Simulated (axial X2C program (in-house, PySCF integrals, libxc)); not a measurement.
# Relativistic diatomic calculation for BhCl⁻

System: BhCl⁻, single determinant with M_S = 5/2 and |Λ| = 0.
Method: HF, spin-free X2C-1e, Bh dyall-acv3z, Cl dyall-av3z (cores contracted) (axial X2C program (in-house, PySCF integrals, libxc)).

## Input file
```
{"zs": [107, 17], "q": -1, "bas": ["dyall-acv3z", "dyall-av3z"], "levels": ["PBE0", "HF", "B97-3"], "cc": true, "r0": 2.4, "thr": -1.0, "nmax": 90, "npts": 10, "nst": 2, "ntry": 6}
```

The line is the task of a batch: nuclear charges, charge, bases, the levels to run, a first guess of the distance and further settings. This report covers HF without spin-orbit coupling. The log is that of the reference distance 2.514 Å.

Hardware: 1 thread of Arm Neoverse V1, 24 GiB of memory available, shared host.

Launched within a batch (the task file carries these settings):
```bash
python <driver script> task.json out
```

## The program's output
```
spin-free X2C-1e  HF
basis functions 292  fitting functions 1301  grid points 5080
iter        total energy     max residual
   1     -42013.337307519     1.60e+00
   2     -42013.393868027     1.43e-02
   3     -42013.396662651     2.78e-03
   4     -42013.397381418     2.02e-03
   5     -42013.397682635     1.03e-03
   6     -42013.397901608     5.43e-04
   7     -42013.397956788     3.09e-04
   8     -42013.397977115     2.35e-04
   9     -42013.397983808     1.35e-04
  10     -42013.397986378     5.45e-05
  11     -42013.397986774     1.33e-05
  12     -42013.397986808     5.80e-06
  13     -42013.397986814     2.56e-06
  14     -42013.397986815     1.03e-06
converged
one-electron -57485.90299299  Coulomb 15758.23364735  exact exchange -668.61382282  xc functional 0.00000000  nuclear repulsion 382.88518165
correlated 15  virtual 347  natural virtual 90  E(MP2) -0.349061990  MP2 remainder -0.028106492
iter   CCSD correlation   residual
   1     -0.334475205   1.21e-01
   2     -0.342889781   4.83e-02
   3     -0.344247468   1.93e-02
   4     -0.344239817   6.86e-03
   5     -0.344276440   2.44e-03
   6     -0.344286844   1.06e-03
   7     -0.344288114   3.87e-04
   8     -0.344290184   1.34e-04
   9     -0.344288854   4.72e-05
  10     -0.344289138   1.96e-05
  11     -0.344289017   7.90e-06
  12     -0.344289067   3.25e-06
  13     -0.344289063   1.32e-06
(T) -0.014358016526763988  T1 0.0303  D1 0.0965  max T2 0.073
```

## The points of the curve

```
R (Å)    E (hartree)  dipole (D; origin at the first atom, positive when the second is positive)  highest filled (eV)  lowest empty (eV)
2.363  −42013.388691                                                                       −2.21                −1.18               2.08
2.439  −42013.394347                                                                       −2.94                −1.23               2.08
2.514  −42013.397987                                                                       −3.66                −1.30               2.08
2.602  −42013.400438                                                                       −4.51                −1.40               2.08
2.690  −42013.401561                                                                       −5.37                −1.52               2.08
```

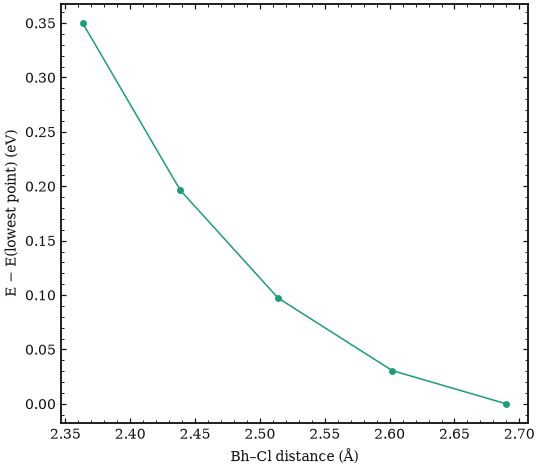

Fig. 1: Energy at 5 bond lengths, for one set of occupations held fixed; the line joins the points. The lowest point is at 2.69 Å, the end of the range, so no minimum is bracketed. The lowest point lies 0.60 eV below Bh + Cl⁻.

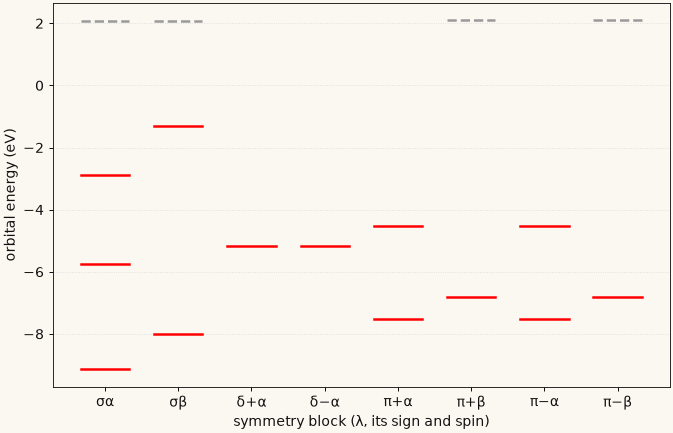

Fig. 2: Orbital energies near the frontier at 2.51 Å, filled (solid) and empty (dashed); a label such as π−α means λ = −1 and α spin. The highest filled orbital (σβ; 72 % Bh s, 11 % Bh d) lies at −1.30 eV, the lowest empty one (σβ; 99 % Bh p) at 2.08 eV.

## Key numbers

| quantity | value |
| --- | --- |
| outcome | converged |
| largest ⟨S²⟩ along the curve | 8.89 |
| wall time | 5.6 s |

## Notes

Hartree–Fock lacks correlation, so it usually binds too weakly. Limits: 5 of the 10 points asked for were kept.
